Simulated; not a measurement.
Theory: scalar-relativistic Kohn-Sham, PBE, spin-polarised, spherical densities, finite nucleus (computed with the in-house radial solver). The occupation of the 7s shell is varied from No⁺ ([Rn] 5f14 7s1 (high spin)) to No ([Rn] 5f14 7s2), with spherical fractional occupations. Wanted, and plotted below: the total energy less the straight line between the end points, and the eigenvalue of 7s↓ (the dashed line is minus the energy to take the whole electron out).

The curve is convex (below the straight line), with the largest deviation among the points computed, −0.66 eV, at 0.5. The end points differ by 6.68 eV, the energy to take the electron out. The eigenvalue, which is the slope of the energy (Janak's theorem), moves from −9.26 eV at 0 to −4.12 eV at 1; for a straight line it would stay constant, and a parabola would sag by an eighth of this change, scaled to a whole electron, 0.64 eV. Convexity is the delocalisation error: fractional charges are too low in energy.

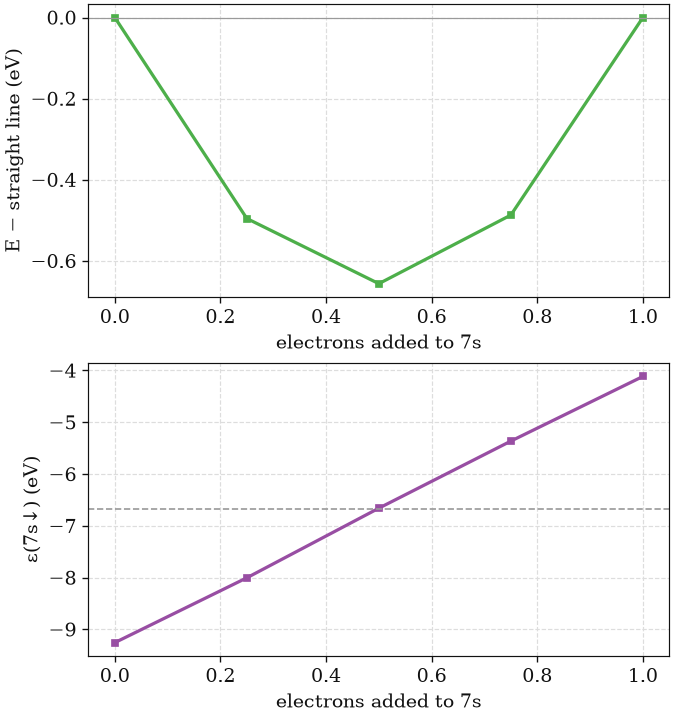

Run times: 5 timed runs behind this took 0.48 to 0.5 s of wall time each (median 0.49 s), on one thread (processor not recorded).
